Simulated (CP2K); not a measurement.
# C2H4O2 (SMILES C1OCO1): GFN2-xTB

What is the energy change on altering one bond length of C2H4O2 at GFN2-xTB? 

The results are computed with CP2K 2026.2.

2 further runs of the same task are left out: 2 set aside as unsound or not needed.

### 1 Starting point

C2H4O2: 8 atoms, total charge 0, spin state singlet. SMILES: `C1OCO1`. The coordinates come from a GFN2-xTB relaxation.

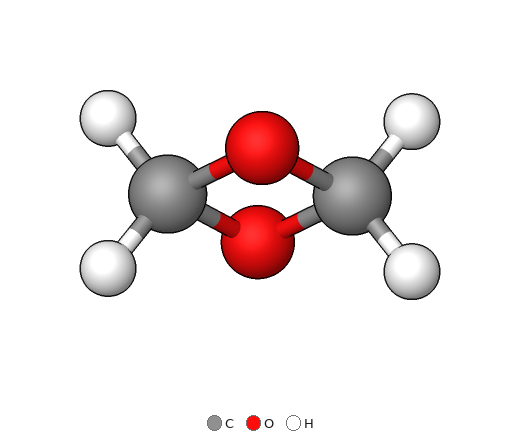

The structure, seen from a chosen angle (carbon grey, oxygen red, hydrogen white).

### 2 Energy and gradient at GFN2-xTB

The input, molecule.xyz:

```xyz
8

C     -0.023830     0.902620    -0.360440
O     -0.963840     0.106770     0.330820
C      0.023830    -0.902550     0.360580
O      0.964110    -0.106620    -0.329800
H     -0.344340     1.162880    -1.379110
H      0.265740     1.807340     0.192220
H     -0.266230    -1.806620    -0.192750
H      0.344580    -1.163820     1.378480
```

The input, gas.inp:

```
&GLOBAL
    PROJECT_NAME gas
    RUN_TYPE ENERGY_FORCE
    PRINT_LEVEL MEDIUM
&END
&FORCE_EVAL
    METHOD QS
    &DFT
        &QS
            METHOD XTB
            EPS_DEFAULT 1.0E-10
            &XTB
                GFN_TYPE TBLITE
                &TBLITE
                    METHOD GFN2
                &END
                CHECK_ATOMIC_CHARGES F
            &END
        &END
        &POISSON
            PERIODIC NONE
            POISSON_SOLVER ANALYTIC
        &END
        &SCF
            SCF_GUESS ATOMIC
            EPS_SCF 1.0E-07
            MAX_SCF 150
            ADDED_MOS 4
            &DIAGONALIZATION
                ALGORITHM STANDARD
            &END
            &MIXING
                METHOD DIRECT_P_MIXING
                ALPHA 0.4
            &END
        &END
        &PRINT
            &MOMENTS
                PERIODIC F
                REFERENCE COM
                MAX_MOMENT 1
            &END
            &MO ON
                ENERGIES T
                OCCUPATION_NUMBERS T
                NDIGITS 6
                &EACH
                    QS_SCF 0
                &END
                ADD_LAST NUMERIC
            &END
            &HIRSHFELD OFF
            &END
        &END
    &END
    # structure
    &SUBSYS
        # box in angstrom
        &CELL
            ABC 9.9 11.6 10.8
            PERIODIC NONE
        &END
        &TOPOLOGY
            COORD_FILE_NAME molecule.xyz
            COORD_FILE_FORMAT XYZ
            &CENTER_COORDINATES
            &END
        &END
    &END
    # extra output
    &PRINT
        &FORCES ON
        &END
    &END
&END
```

On the command line:

```bash
OMP_NUM_THREADS=1 cp2k.psmp gas.inp > gas.out
```

What it wrote:

```text
CP2K| version string:                                       CP2K version 2026.2
[...]
 GLOBAL| Method name                                                        CP2K
[...]
 GLOBAL| Run type                                                   ENERGY_FORCE
[...]
                             - Atoms:                                          8
[...]
                             - Spherical basis functions:                     20
[...]
 Number of electrons:                                                         24
[...]
  *** SCF run converged in    12 steps ***
[...]
  Fermi energy:                                                -0.10260913506415
[...]
 TB_DIPOLE| Moment [Debye]         -0.00032864       0.00036737      -0.00136262
 TB_DIPOLE| Derivative [a.u.]       0.00000000       0.00000000       0.00000000
[...]
 ENERGY| Total FORCE_EVAL ( QS ) energy [hartree]            -14.409306178734488
 FORCES| Atomic forces [hartree/bohr]
 FORCES|   Atom     x               y               z               |f|
 FORCES|      1  6.39654289E-05  1.45236679E-04 -1.21231965E-04   1.99705929E-04
 FORCES|      2  1.77177715E-04 -4.87981415E-05 -1.44967926E-05   1.84345757E-04
 FORCES|      3 -9.37809833E-05 -1.91238257E-04  5.27389071E-05   2.19427291E-04
 FORCES|      4 -1.68615990E-04  2.11026170E-04 -1.01607799E-04   2.88595810E-04
 FORCES|      5  9.06631962E-05 -9.80852739E-05  2.27884571E-04   2.64143737E-04
 FORCES|      6 -4.00234129E-05 -1.61666561E-04 -7.40091943E-05   1.82250683E-04
 FORCES|      7  4.21210139E-05  1.03542462E-04  2.40201791E-05   1.14333680E-04
 FORCES|      8 -7.15069676E-05  3.99829227E-05  6.70209413E-06   8.21997481E-05
 FORCES| Sum     1.09680602E-16  6.07153217E-18  8.32904438E-17
 FORCES| Total atomic force                                       1.37854982E-16
[...]
```

It took 0.46 s on 1 thread of Arm Neoverse N1, shared host; peak memory 0.14 GiB.

### 3 The distorted shape at the same level

The input, molecule.xyz:

```xyz
8

C      0.034177     1.083419    -0.249783
O     -0.905833     0.287569     0.441477
C      0.081837    -0.721751     0.471237
O      1.022117     0.074179    -0.219143
H     -0.286333     1.343679    -1.268453
H      0.323747     1.988139     0.302877
H     -0.266230    -1.806620    -0.192750
H      0.402587    -0.983021     1.489137
```

The input, run.inp:

```
&GLOBAL
 PROJECT_NAME run
 RUN_TYPE ENERGY_FORCE
 PRINT_LEVEL MEDIUM
&END GLOBAL
&FORCE_EVAL
 METHOD QS
 &DFT
  CHARGE 0
  MULTIPLICITY 1
  &QS
   METHOD XTB
   EPS_DEFAULT 1.0E-10
   &XTB
    GFN_TYPE TBLITE
    &TBLITE
     METHOD GFN2
    &END TBLITE
    CHECK_ATOMIC_CHARGES F
   &END XTB
  &END QS
  &POISSON
   PERIODIC NONE
   POISSON_SOLVER ANALYTIC
  &END POISSON
  &SCF
   SCF_GUESS ATOMIC
   EPS_SCF 1.0E-07
   MAX_SCF 150
   ADDED_MOS 4
   &DIAGONALIZATION
    ALGORITHM STANDARD
   &END DIAGONALIZATION
   &MIXING
    METHOD DIRECT_P_MIXING
    ALPHA 0.4
   &END MIXING
  &END SCF
  &PRINT
   &MOMENTS
    PERIODIC F
    REFERENCE COM
    MAX_MOMENT 1
   &END MOMENTS
   &MO ON
    ENERGIES T
    OCCUPATION_NUMBERS T
    NDIGITS 6
    &EACH
     QS_SCF 0
    &END EACH
    ADD_LAST NUMERIC
   &END MO
   &HIRSHFELD OFF
   &END HIRSHFELD
  &END PRINT
 &END DFT
 &SUBSYS
  &CELL
   ABC [angstrom] 9.9 11.8 10.8
   PERIODIC NONE
  &END CELL
  &TOPOLOGY
   COORD_FILE_NAME molecule.xyz
   COORD_FILE_FORMAT XYZ
   &CENTER_COORDINATES
   &END CENTER_COORDINATES
  &END TOPOLOGY
 &END SUBSYS
 &PRINT
  &FORCES ON
  &END FORCES
 &END PRINT
&END FORCE_EVAL
```

On the command line:

```bash
OMP_NUM_THREADS=1 cp2k.psmp -i run.inp > run.out 2>&1
```

What it wrote:

```text
CP2K| version string:                                       CP2K version 2026.2
[...]
 GLOBAL| Method name                                                        CP2K
[...]
 GLOBAL| Run type                                                   ENERGY_FORCE
[...]
                             - Atoms:                                          8
[...]
                             - Spherical basis functions:                     20
[...]
 Number of electrons:                                                         24
[...]
  *** SCF run converged in    13 steps ***
[...]
  Fermi energy:                                                -0.13108522010091
[...]
 TB_DIPOLE| Moment [Debye]          0.05341964       0.20218489       0.08997373
 TB_DIPOLE| Derivative [a.u.]       0.00000000       0.00000000       0.00000000
[...]
 ENERGY| Total FORCE_EVAL ( QS ) energy [hartree]            -14.392761719147209
 FORCES| Atomic forces [hartree/bohr]
 FORCES|   Atom     x               y               z               |f|
 FORCES|      1 -3.88778693E-04 -1.02824751E-03 -1.05991376E-03   1.52704256E-03
 FORCES|      2  3.39436209E-03 -6.12601996E-03 -7.45904102E-04   7.04316601E-03
 FORCES|      3 -1.33442593E-02 -3.53699998E-02 -2.72159361E-02   4.65812550E-02
 FORCES|      4 -4.28414652E-03 -5.05781386E-03  1.68428386E-03   6.83902073E-03
 FORCES|      5  8.32046176E-05  5.14593889E-07  1.73574416E-04   1.92487276E-04
 FORCES|      6 -7.12316189E-05 -5.60696690E-04 -3.66668765E-05   5.66391368E-04
 FORCES|      7  1.68232592E-02  5.23751672E-02  3.20579941E-02   6.36702063E-02
 FORCES|      8 -2.21240982E-03 -4.23290398E-03 -4.85743146E-03   6.81225908E-03
 FORCES| Sum     1.14058069E-16 -1.47451495E-17  1.04950770E-16
 FORCES| Total atomic force                                       1.55696264E-16
[...]
```

Run time: 0.46 s. Hardware: 1 thread of Arm Neoverse N1, shared host; peak memory 0.14 GiB.

### 4 Results

Level: GFN2-xTB.

| quantity | value |
| --- | --- |
| first shape: total energy | -14.40931 Eh |
| first shape: dipole moment (from atomic charges alone) | 0.00 D |
| first shape: HOMO energy | -11.20 eV |
| first shape: LUMO energy | -1.90 eV |
| first shape: HOMO–LUMO gap | 9.30 eV |
| first shape: largest force on an atom | 0.015 eV/Å |
| distorted shape: total energy | -14.39276 Eh |
| distorted shape: dipole moment (from atomic charges alone) | 0.23 D |
| distorted shape: HOMO energy | -11.21 eV |
| distorted shape: LUMO energy | -2.67 eV |
| distorted shape: HOMO–LUMO gap | 8.54 eV |
| distorted shape: largest force on an atom | 3.274 eV/Å |
| energy change with the C3–H7 bond stretched from 1.099 to 1.319 Å | 0.450 eV |

What this shows: With the C3–H7 bond stretched from 1.099 to 1.319 Å the energy rises by 0.45 eV (43.4 kJ/mol). The dipole (distorted shape) comes from point charges on the atoms alone, without atomic dipoles, so it is partial.
